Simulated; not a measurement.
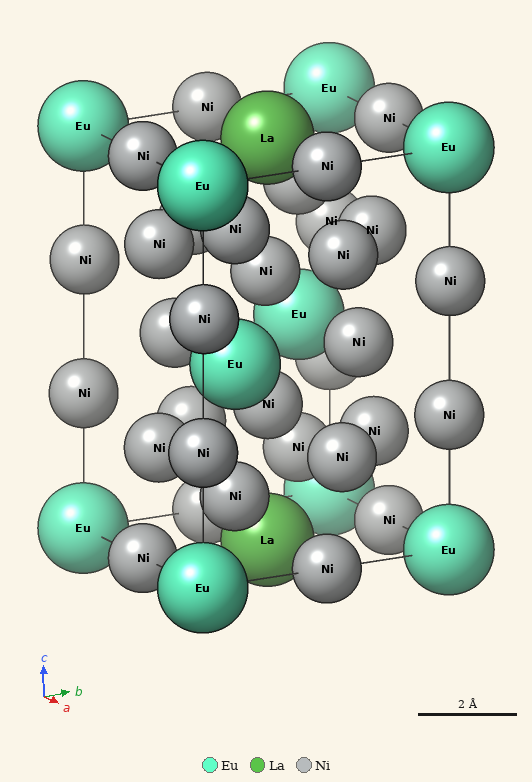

*The structure (spheres-only view of the cell of the calculation, seen slightly off an axis). An atom can appear more than once, as a periodic image.*

LaEu3Ni20: single-point calculation (part 1 of 2)

LaEu3Ni20 (24 atoms in the cell), computed with DFT PBEsol, scalar-relativistic, plane waves, PAW, spin-polarised.

It belongs to a series of runs on one base structure; here: search for the state of the open shells. Figures and captions count atoms from 1; the log counts them from 0 in places.

**Input**
```yaml
crystal:
  lattice:
    - [2.4419268603, 4.2295413847, -3.8974067402]
    - [-2.4419268603, -4.2295413847, -3.8974067402]
    - [-7.325780571, 4.2295413903, 0.0]
  atoms:
    - { symbol: Eu, position: [0.7485527664, 0.2510854465, 0.4952946617], spin: 6.0 }
    - { symbol: Eu, position: [-0.0011325129, 0.9979625383, 1.0002619975], spin: 6.0 }
    - { symbol: La, position: [0.5045150441, 0.5010664873, 0.998482826] }
    - { symbol: Eu, position: [0.2530478759, 0.7514735971, 0.4983053577], spin: -6.0 }
    - { symbol: Ni, position: [0.0015222681, 0.0024916226, 0.6679338973], spin: 0.48 }
    - { symbol: Ni, position: [0.2474615786, 0.7492909434, 0.1677611822], spin: 0.48 }
    - { symbol: Ni, position: [0.7511598453, 0.2478870902, 0.1673773196], spin: -0.48 }
    - { symbol: Ni, position: [0.4957398191, 0.4966265724, 0.6662404902], spin: 0.48 }
    - { symbol: Ni, position: [0.5037228231, 0.502868997, 0.3354524437], spin: -0.48 }
    - { symbol: Ni, position: [0.749066861, 0.2503603478, 0.8306706648], spin: -0.48 }
    - { symbol: Ni, position: [0.2549027663, 0.7453725382, 0.8337273852], spin: 0.48 }
    - { symbol: Ni, position: [-0.0054932786, 1.0018385261, 0.3345085266], spin: -0.48 }
    - { symbol: Ni, position: [0.3763812064, 0.1233310673, 0.750441827], spin: -0.53 }
    - { symbol: Ni, position: [0.6262201587, 0.8739032517, 0.2519946372], spin: -0.53 }
    - { symbol: Ni, position: [0.1267588899, 0.3746225914, 0.2501277176], spin: -0.53 }
    - { symbol: Ni, position: [0.8787490675, 0.6273861917, 0.750823159], spin: -0.53 }
    - { symbol: Ni, position: [0.2509804606, 0.2471835449, 0.4996835414], spin: 0.53 }
    - { symbol: Ni, position: [0.4958218448, 0.9989752499, 0.9993125868], spin: -0.53 }
    - { symbol: Ni, position: [1.0010059161, 0.5011012544, 1.0004868356], spin: 0.53 }
    - { symbol: Ni, position: [0.7491047409, 0.7518485232, 0.5022211754], spin: -0.53 }
    - { symbol: Ni, position: [0.1226199526, 0.382927462, 0.7484759324], spin: 0.53 }
    - { symbol: Ni, position: [0.3772400321, 0.1214003039, 0.244738526], spin: -0.53 }
    - { symbol: Ni, position: [0.8794535607, 0.6221775028, 0.2479574993], spin: -0.53 }
    - { symbol: Ni, position: [0.6210004142, 0.8677879646, 0.7501596946], spin: -0.53 }
basis:
  ecutwfc: 420
kpoints:
  mp_grid: { grid: [1, 1, 1], shift: [0.0, 0.0, 0.0] }
hamiltonian:
  xc: pbesol
scf:
  occupations: { method: gaussian, width: 0.05 }
output:
  forces: true
  stress: true
  eigenvalues: true
  populations: true
  hubbard: { sites: [{ species: Eu, l: f }] }
magnetization:
  spin_polarized: true
```

Run on 8 threads of Arm Neoverse V2, 24 GiB of memory available, shared host.

Run as:
```bash
dft run input.yaml --threads 8 --pin off --max-ram 14336MiB --backend cpu --events-out ev --progress --plain --runs-dir out
```

**Output**
```
Warning: where an SCF of this run starts from atoms to list the orders of its open shells, Eu (sites 0, 1, from 0) starts with 6.32 μB on its 4f shell, in the place of the 6.00 μB that the deck gives it: an open f shell starts with all that it can hold by Hund's first rule. To start from spheres of the given moment, type scf.initial_density.shell_occupations: []
Warning: where an SCF of this run starts from atoms to list the orders of its open shells, Eu (site 3, from 0) starts with -6.32 μB on its 4f shell, in the place of the -6.00 μB that the deck gives it: an open f shell starts with all that it can hold by Hund's first rule. To start from spheres of the given moment, type scf.initial_density.shell_occupations: []
Eu: projections on atomic orbitals take those of the free atom [Kr 4d10] 4f7 5s2 5p6 5d0 6s2, of charge +0.00 (hamiltonian.pseudopotentials.projection_atoms); the dataset's partial waves leave at most 1.0e-3 of an orbital's norm unspanned inside its sphere
La: projections on atomic orbitals take those of the free atom [Kr 4d10] 4f0 5s2 5p6 5d1 6s2, of charge +0.00 (hamiltonian.pseudopotentials.projection_atoms); the dataset's partial waves leave at most 1.9e-5 of an orbital's norm unspanned inside its sphere
Engine: dft, aarch64-unknown-linux-gnu
Pseudopotentials: kind: paw
Pseudopotential: Eu, paw, valence charge 17, recommended cutoff 420 eV (normal), Eu.paw
Pseudopotential: La, paw, valence charge 11, recommended cutoff 420 eV (normal), La.paw
Pseudopotential: Ni, paw, valence charge 18, recommended cutoff 420 eV (normal), Ni.paw
Functional definition: PBEsol
  exchange = pbesol_x
  correlation = pbesol_c
Crystal: 24 atoms, lattice volume = 322.027 Å³
Basis set: ecut = 420 eV, 6321 PW (Γ), exchange–correlation on 90×90×120 points (8 copies of the dense FFT grid, shifted against one another)
Bands: 271, of which v1, the nominal top of the filled ones, is band 211 counted from 1 (210 counted from 0)
Symmetry: 1 space group operations
Space group: P1 (ITA 1), of the structure as read, at distance tolerance 6.9e-5 Å
Magnetic group: BNS 1.1 (UNI 1), of the structure as read, at distance tolerance 6.9e-5 Å
k-points: 1
Non-local potential: Eu, projectors of the file, l = 0: 3, l = 1: 2, l = 2: 2, l = 3: 3
Non-local potential: La, projectors of the file, l = 0: 3, l = 1: 2, l = 2: 2, l = 3: 3
Non-local potential: Ni, projectors of the file, l = 0: 3, l = 1: 2, l = 2: 3, l = 3: 1
PAW form: soft (Blöchl's): semilocal exchange-correlation on the pseudo side does not see the compensation charge
PAW frozen core: Eu, regenerated for the run's functional, and the local potential with it (the file was generated under x = pbe(κ = 0.804, μ = 0.2195149727645171), c = pbe(β = 0.06672455060314922))
PAW frozen core: La, regenerated for the run's functional, and the local potential with it (the file was generated under x = pbe(κ = 0.804, μ = 0.2195149727645171), c = pbe(β = 0.06672455060314922))
PAW frozen core: Ni, regenerated for the run's functional, and the local potential with it (the file was generated under x = pbe(κ = 0.804, μ = 0.2195149727645171), c = pbe(β = 0.06672455060314922))
PAW one-centre angular grid: Eu, 590 points (default); XC on 64 Gauss nodes
PAW one-centre angular grid: La, 590 points (default); XC on 64 Gauss nodes
PAW one-centre angular grid: Ni, 590 points (default); XC on 64 Gauss nodes
Initial density: superposition of atomic densities (chi_scale 0.1, normalization cell, long waves kept (reshape's long-wave potential 0.09 eV rms))
Starting moments: Σ|m| = 28.2 μB on 23 of 24 sites
Initial wavefunctions: pseudopotential atomic-orbital guess
Functional: x = pbesol(κ = 0.804, μ = 0.12345679012345678), c = pbesol(β = 0.046)
SCF iter   1: F=—  HF=-148250.605957 eV  |F-HF|=—  |Δ(HF+E_count)|=         —  Δρ=9.92e-2 (↑9.92e-2 ↓5.99e-2)  dr2=7.84e1  dr2_m=6.83e0  M=-0.223 μB ∫|m|=26.833 μB  β_m=0.30  ethr=3.10e-3  ⟨swp⟩=4.0  Hψ=1602  notcnv=0  defer=18
Mixer restart at iter 1: flushing history
preconditioner: auto → Kerker (q_TF=auto, 2.854 Å⁻¹)  [metal: Δε(μ)=0.006 eV  Ē_g=6.903 eV  σ=0.050 eV  W_gap=0.07  n_scr=120 (ndim 8)  ℏωp=33.0 eV  f_vac=0.000  D(μ)=61.71/eV (n_scr^D=1088)]
spin=Collinear: Kerker preconditioning applied to the charge; magnetization (m = ρ↑ − ρ↓) channel mixes plain (no charge-response kernel on spin).
SCF iter   2: F=—  HF=-148236.705206 eV  |F-HF|=—  |Δ(HF+E_count)|=    1.39e1  Δρ=6.86e-2 (↑4.94e-2 ↓6.86e-2)  dr2=1.32e1  dr2_m=9.04e0  M=-2.737 μB ∫|m|=29.211 μB  β_m=0.33  ethr=3.10e-3  ⟨swp⟩=3.0  Hψ=897  notcnv=0  defer=91
SCF iter   3: F=—  HF=-148245.605829 eV  |F-HF|=—  |Δ(HF+E_count)|=    8.90e0  Δρ=4.48e-2 (↑3.34e-2 ↓4.48e-2)  dr2=9.20e0  dr2_m=3.78e0  M=-1.842 μB ∫|m|=28.699 μB  β_m=0.37  ethr=3.10e-3  ⟨swp⟩=2.0  Hψ=643  notcnv=0  defer=98
SCF iter   4: F=—  HF=-148254.744406 eV  |F-HF|=—  |Δ(HF+E_count)|=    9.14e0  Δρ=3.09e-2 (↑1.82e-2 ↓3.09e-2)  dr2=6.76e0  dr2_m=1.04e0  M=-1.400 μB ∫|m|=28.487 μB  β_m=0.67  ethr=2.18e-3  ⟨swp⟩=2.0  Hψ=559  notcnv=0  defer=98
SCF iter   5: F=—  HF=-148258.842739 eV  |F-HF|=—  |Δ(HF+E_count)|=    4.10e0  Δρ=1.85e-2 (↑1.85e-2 ↓1.25e-2)  dr2=2.29e0  dr2_m=1.41e-1  M=-1.196 μB ∫|m|=28.695 μB  β_m=0.57  ethr=1.60e-3  ⟨swp⟩=3.0  Hψ=929  notcnv=0  defer=98
SCF iter   6: F=—  HF=-148258.397293 eV  |F-HF|=—  |Δ(HF+E_count)|=   4.45e-1  Δρ=1.17e-2 (↑1.17e-2 ↓6.50e-3)  dr2=6.02e-1  dr2_m=5.79e-2  M=-1.223 μB ∫|m|=28.897 μB  β_m=0.59  ethr=5.43e-4  ⟨swp⟩=3.0  Hψ=1032  notcnv=0  defer=106
SCF iter   7: F=—  HF=-148258.496201 eV  |F-HF|=—  |Δ(HF+E_count)|=   9.89e-2  Δρ=5.01e-3 (↑5.01e-3 ↓3.13e-3)  dr2=1.36e-1  dr2_m=2.14e-2  M=-1.257 μB ∫|m|=29.038 μB  β_m=0.79  ethr=1.43e-4  ⟨swp⟩=3.0  Hψ=865  notcnv=0  defer=106
SCF iter   8: F=—  HF=-148258.664639 eV  |F-HF|=—  |Δ(HF+E_count)|=   1.68e-1  Δρ=6.29e-3 (↑6.29e-3 ↓3.08e-3)  dr2=1.53e-1  dr2_m=2.35e-2  M=-1.380 μB ∫|m|=29.443 μB  β_m=0.76  ethr=3.23e-5  ⟨swp⟩=2.0  Hψ=970  notcnv=0  defer=106
SCF iter   9: F=—  HF=-148258.714255 eV  |F-HF|=—  |Δ(HF+E_count)|=   4.96e-2  Δρ=3.73e-3 (↑3.73e-3 ↓2.28e-3)  dr2=8.06e-2  dr2_m=4.56e-3  M=-1.433 μB ∫|m|=29.590 μB  β_m=0.72  ethr=3.23e-5  ⟨swp⟩=2.0  Hψ=889  notcnv=0  defer=106
SCF iter  10: F=—  HF=-148258.719591 eV  |F-HF|=—  |Δ(HF+E_count)|=   5.34e-3  Δρ=2.26e-3 (↑2.26e-3 ↓1.92e-3)  dr2=3.72e-2  dr2_m=1.27e-3  M=-1.459 μB ∫|m|=29.651 μB  β_m=0.72  ethr=1.91e-5  ⟨swp⟩=2.0  Hψ=1015  notcnv=0  defer=106
SCF iter  11: F=—  HF=-148258.717256 eV  |F-HF|=—  |Δ(HF+E_count)|=   2.34e-3  Δρ=1.17e-3 (↑1.17e-3 ↓9.53e-4)  dr2=1.10e-2  dr2_m=8.45e-4  M=-1.475 μB ∫|m|=29.698 μB  β_m=0.67  ethr=8.82e-6  ⟨swp⟩=2.0  Hψ=839  notcnv=0  defer=106
SCF iter  12: F=—  HF=-148258.717332 eV  |F-HF|=—  |Δ(HF+E_count)|=   7.57e-5  Δρ=9.61e-4 (↑9.61e-4 ↓7.94e-4)  dr2=7.15e-3  dr2_m=6.60e-5  M=-1.485 μB ∫|m|=29.716 μB  β_m=0.56  ethr=2.61e-6  ⟨swp⟩=2.0  Hψ=962  notcnv=0  defer=106
SCF iter  13: F=—  HF=-148258.716188 eV  |F-HF|=—  |Δ(HF+E_count)|=   1.14e-3  Δρ=3.19e-4 (↑3.19e-4 ↓2.83e-4)  dr2=7.27e-4  dr2_m=3.82e-5  M=-1.491 μB ∫|m|=29.721 μB  β_m=0.71  ethr=1.70e-6  ⟨swp⟩=2.0  Hψ=839  notcnv=0  defer=106
SCF iter  14: F=—  HF=-148258.716327 eV  |F-HF|=—  |Δ(HF+E_count)|=   1.39e-4  Δρ=3.42e-4 (↑3.42e-4 ↓2.39e-4)  dr2=7.81e-4  dr2_m=1.82e-5  M=-1.490 μB ∫|m|=29.718 μB  β_m=0.63  ethr=1.72e-7  ⟨swp⟩=3.0  Hψ=967  notcnv=0  defer=106
SCF iter  15: F=—  HF=-148258.716300 eV  |F-HF|=—  |Δ(HF+E_count)|=   2.69e-5  Δρ=1.86e-4 (↑1.86e-4 ↓1.20e-4)  dr2=2.15e-4  dr2_m=9.19e-6  M=-1.488 μB ∫|m|=29.709 μB  β_m=0.56  ethr=1.72e-7  ⟨swp⟩=2.0  Hψ=937  notcnv=0  defer=106
SCF iter  16: F=—  HF=-148258.716326 eV  |F-HF|=—  |Δ(HF+E_count)|=   2.52e-5  Δρ=1.27e-4 (↑1.27e-4 ↓8.78e-5)  dr2=1.11e-4  dr2_m=2.88e-6  M=-1.486 μB ∫|m|=29.704 μB  β_m=0.49  ethr=5.10e-8  ⟨swp⟩=2.0  Hψ=929  notcnv=0  defer=106
SCF iter  17: F=—  HF=-148258.716314 eV  |F-HF|=—  |Δ(HF+E_count)|=   1.15e-5  Δρ=4.58e-5 (↑4.58e-5 ↓4.15e-5)  dr2=3.34e-5  dr2_m=8.20e-7  M=-1.485 μB ∫|m|=29.703 μB  β_m=0.74  ethr=2.64e-8  ⟨swp⟩=2.0  Hψ=722  notcnv=0  defer=106
SCF iter  18: F=—  HF=-148258.718700 eV  |F-HF|=—  |Δ(HF+E_count)|=   2.39e-3  Δρ=4.04e-5 (↑4.04e-5 ↓2.36e-5)  dr2=1.23e-5  dr2_m=6.34e-7  M=-1.484 μB ∫|m|=29.701 μB  β_m=0.73  ethr=7.91e-9  ⟨swp⟩=2.0  Hψ=936  notcnv=0  defer=106
SCF iter  19: F=—  HF=-148258.718700 eV  |F-HF|=—  |Δ(HF+E_count)|=   6.54e-7  Δρ=4.52e-5 (↑4.52e-5 ↓3.73e-5)  dr2=1.31e-5  dr2_m=1.56e-7  M=-1.484 μB ∫|m|=29.702 μB  β_m=0.58  ethr=2.92e-9  ⟨swp⟩=2.0  Hψ=945  notcnv=0  defer=106
SCF iter  20: F=—  HF=-148258.718699 eV  |F-HF|=—  |Δ(HF+E_count)|=   1.56e-6  Δρ=1.42e-5 (↑1.42e-5 ↓9.25e-6)  dr2=1.91e-6  dr2_m=6.38e-8  M=-1.484 μB ∫|m|=29.701 μB  β_m=0.61  ethr=2.92e-9  ⟨swp⟩=2.0  Hψ=784  notcnv=0  defer=106
SCF iter  21: F=—  HF=-148261.806429 eV  |F-HF|=—  |Δ(HF+E_count)|=         —  Δρ=7.57e-2 (↑7.45e-2 ↓7.57e-2)  dr2=3.57e-2  dr2_m=1.66e1  M=5.901 μB ∫|m|=28.342 μB  β_m=1.00  ethr=4.53e-10  ⟨swp⟩=2.5  Hψ=964  notcnv=0  defer=106
Mixer restart at iter 21: flushing history
SCF iter  22: F=—  HF=-148259.501158 eV  |F-HF|=—  |Δ(HF+E_count)|=    2.31e0  Δρ=6.31e-2 (↑6.03e-2 ↓6.31e-2)  dr2=5.47e-2  dr2_m=1.12e1  M=-1.018 μB ∫|m|=28.507 μB  β_m=0.61  ethr=1.18e-5  ⟨swp⟩=3.0  Hψ=1108  notcnv=0  defer=106
SCF iter  23: F=—  HF=-148258.912780 eV  |F-HF|=—  |Δ(HF+E_count)|=   5.88e-1  Δρ=3.26e-2 (↑3.26e-2 ↓3.06e-2)  dr2=2.33e-2  dr2_m=2.93e0  M=-1.410 μB ∫|m|=29.165 μB  β_m=0.80  ethr=1.18e-5  ⟨swp⟩=2.5  Hψ=1048  notcnv=0  defer=106
SCF iter  24: F=—  HF=-148258.886479 eV  |F-HF|=—  |Δ(HF+E_count)|=   2.63e-2  Δρ=1.22e-2 (↑1.08e-2 ↓1.22e-2)  dr2=1.07e0  dr2_m=3.11e-2  M=-1.454 μB ∫|m|=29.525 μB  β_m=0.57  ethr=5.52e-6  ⟨swp⟩=4.0  Hψ=1516  notcnv=0  defer=106
SCF iter  25: F=—  HF=-148258.718825 eV  |F-HF|=—  |Δ(HF+E_count)|=   1.68e-1  Δρ=1.67e-3 (↑1.67e-3 ↓1.40e-3)  dr2=1.46e-3  dr2_m=6.40e-3  M=-1.477 μB ∫|m|=29.614 μB  β_m=0.70  ethr=5.52e-6  ⟨swp⟩=3.0  Hψ=1281  notcnv=0  defer=106
SCF iter  26: F=—  HF=-148258.719125 eV  |F-HF|=—  |Δ(HF+E_count)|=   3.00e-4  Δρ=1.25e-3 (↑1.25e-3 ↓7.14e-4)  dr2=3.43e-3  dr2_m=1.78e-3  M=-1.480 μB ∫|m|=29.661 μB  β_m=0.74  ethr=3.45e-7  ⟨swp⟩=2.5  Hψ=1120  notcnv=0  defer=106
SCF iter  27: F=—  HF=-148258.719570 eV  |F-HF|=—  |Δ(HF+E_count)|=   4.44e-4  Δρ=1.25e-3 (↑1.25e-3 ↓7.31e-4)  dr2=6.44e-3  dr2_m=1.08e-3  M=-1.478 μB ∫|m|=29.672 μB  β_m=0.58  ethr=3.45e-7  ⟨swp⟩=2.0  Hψ=975  notcnv=0  defer=106
SCF iter  28: F=—  HF=-148258.718743 eV  |F-HF|=—  |Δ(HF+E_count)|=   8.26e-4  Δρ=3.20e-4 (↑3.20e-4 ↓1.66e-4)  dr2=6.75e-4  dr2_m=6.70e-5  M=-1.481 μB ∫|m|=29.692 μB  β_m=0.57  ethr=3.45e-7  ⟨swp⟩=2.0  Hψ=956  notcnv=0  defer=106
SCF iter  29: F=—  HF=-148258.718701 eV  |F-HF|=—  |Δ(HF+E_count)|=   4.25e-5  Δρ=1.51e-4 (↑1.51e-4 ↓8.60e-5)  dr2=1.91e-4  dr2_m=1.10e-5  M=-1.482 μB ∫|m|=29.697 μB  β_m=0.54  ethr=1.60e-7  ⟨swp⟩=2.5  Hψ=818  notcnv=0  defer=106
SCF iter  30: F=—  HF=-148258.718689 eV  |F-HF|=—  |Δ(HF+E_count)|=   1.18e-5  Δρ=8.12e-5 (↑8.12e-5 ↓5.34e-5)  dr2=3.48e-5  dr2_m=3.61e-6  M=-1.483 μB ∫|m|=29.700 μB  β_m=0.56  ethr=4.53e-8  ⟨swp⟩=2.0  Hψ=851  notcnv=0  defer=106
SCF iter  31: F=—  HF=-148258.718695 eV  |F-HF|=—  |Δ(HF+E_count)|=         —  Δρ=6.84e-5 (↑6.84e-5 ↓3.25e-5)  dr2=2.29e-5  dr2_m=1.85e-6  M=-1.483 μB ∫|m|=29.700 μB  ethr=8.25e-9  ⟨swp⟩=2.0  Hψ=878  notcnv=0  defer=106
Mixer restart at iter 31: flushing history
SCF iter  32: F=—  HF=-148258.718699 eV  |F-HF|=—  |Δ(HF+E_count)|=         —  Δρ=1.03e-5 (↑1.03e-5 ↓9.27e-6)  dr2=1.06e-6  dr2_m=3.82e-8  M=-1.484 μB ∫|m|=29.701 μB  β_m=0.56  ethr=4.53e-10  ⟨swp⟩=4.0  Hψ=1575  notcnv=0  defer=56
SCF iter  33: F=—  HF=-148258.718699 eV  |F-HF|=—  |Δ(HF+E_count)|=   2.31e-8  Δρ=1.02e-5 (↑1.02e-5 ↓7.39e-6)  dr2=8.00e-7  dr2_m=1.36e-8  M=-1.484 μB ∫|m|=29.701 μB  β_m=0.46  ethr=2.51e-10  ⟨swp⟩=2.0  Hψ=1011  notcnv=0  defer=56
SCF iter  34: F=—  HF=-148258.718699 eV  |F-HF|=—  |Δ(HF+E_count)|=   1.14e-7  Δρ=2.99e-6 (↑2.99e-6 ↓2.37e-6)  dr2=1.75e-7  dr2_m=2.88e-9  M=-1.484 μB ∫|m|=29.701 μB  β_m=0.60  ethr=1.89e-10  ⟨swp⟩=2.0  Hψ=789  notcnv=0  defer=56
SCF iter  35: F=—  HF=-148258.718699 eV  |F-HF|=—  |Δ(HF+E_count)|=   1.37e-9  Δρ=3.17e-6 (↑3.17e-6 ↓2.30e-6)  dr2=1.07e-7  dr2_m=3.32e-9  M=-1.484 μB ∫|m|=29.701 μB  β_m=0.52  ethr=4.14e-11  ⟨swp⟩=2.0  Hψ=965  notcnv=0  defer=56
SCF iter  36: F=—  HF=-148258.718699 eV  |F-HF|=—  |Δ(HF+E_count)|=   1.25e-8  Δρ=1.76e-6 (↑1.76e-6 ↓1.11e-6)  dr2=2.20e-8  dr2_m=1.84e-9  M=-1.484 μB ∫|m|=29.702 μB  β_m=0.56  ethr=2.53e-11  ⟨swp⟩=2.0  Hψ=815  notcnv=0  defer=56
SCF iter  37: F=—  HF=-148258.718699 eV  |F-HF|=—  |Δ(HF+E_count)|=   4.07e-9  Δρ=1.35e-6 (↑8.49e-7 ↓1.35e-6)  dr2=1.04e-8  dr2_m=1.07e-9  M=-1.484 μB ∫|m|=29.702 μB  β_m=0.64  ethr=5.22e-12  ⟨swp⟩=2.0  Hψ=895  notcnv=0  defer=56
SCF iter  38: F=—  HF=-148258.718699 eV  |F-HF|=—  |Δ(HF+E_count)|=   5.33e-9  Δρ=9.94e-7 (↑9.60e-7 ↓9.94e-7)  dr2=8.42e-9  dr2_m=5.40e-10  M=-1.484 μB ∫|m|=29.702 μB  β_m=0.66  ethr=2.47e-12  ⟨swp⟩=2.0  Hψ=814  notcnv=0  defer=56
SCF iter  39: F=—  HF=-148258.718699 eV  |F-HF|=—  |Δ(HF+E_count)|=   2.27e-9  Δρ=1.07e-6 (↑1.07e-6 ↓6.29e-7)  dr2=7.32e-9  dr2_m=3.14e-10  M=-1.484 μB ∫|m|=29.702 μB  β_m=0.55  ethr=2.00e-12  ⟨swp⟩=2.0  Hψ=835  notcnv=0  defer=56
SCF iter  40: F=—  HF=-148258.718699 eV  |F-HF|=—  |Δ(HF+E_count)|=  7.28e-10  Δρ=2.56e-7 (↑2.56e-7 ↓1.98e-7)  dr2=5.62e-10  dr2_m=2.33e-11  M=-1.484 μB ∫|m|=29.702 μB  β_m=0.77  ethr=1.73e-12  ⟨swp⟩=2.0  Hψ=821  notcnv=0  defer=56
SCF iter  41: F=—  HF=-148258.718699 eV  |F-HF|=—  |Δ(HF+E_count)|=  1.75e-10  Δρ=3.94e-7 (↑3.94e-7 ↓2.22e-7)  dr2=9.96e-10  dr2_m=7.04e-11  M=-1.484 μB ∫|m|=29.702 μB  β_m=0.77  ethr=1.00e-12  ⟨swp⟩=1.5  Hψ=552  notcnv=0  defer=56
SCF iter  42: F=-148258.718699 eV  HF=-148258.718699 eV  |F-HF|=3.20e-8  |Δ(HF+E_count)|=  7.28e-10  Δρ=2.37e-6 (↑2.37e-6 ↓1.65e-6)  dr2=3.10e-8  dr2_m=5.77e-9  M=-1.484 μB ∫|m|=29.702 μB  ethr=1.00e-12  ⟨swp⟩=8.0  Hψ=2127  notcnv=0
SCF 1 converged in 42 iterations: F = -148258.718699 eV  dr2 = 3.10e-8
  greatest PAW one-centre occupation: 1.001 electrons in one spin orbital (limit 2), on the Ni atom at site 7 (counted from 0), in its partial waves of l = 1
SCF converged after 42 iterations
Magnetization: -1.4837 μB (210.2582 up, 211.7418 down)
Absolute magnetization: 29.7086 μB (∫|ρ↑−ρ↓|, with the PAW one-centre terms)
Spin contamination: 13.4592 ħ² per cell (⟨S²⟩ above its minimum at these occupations)
```
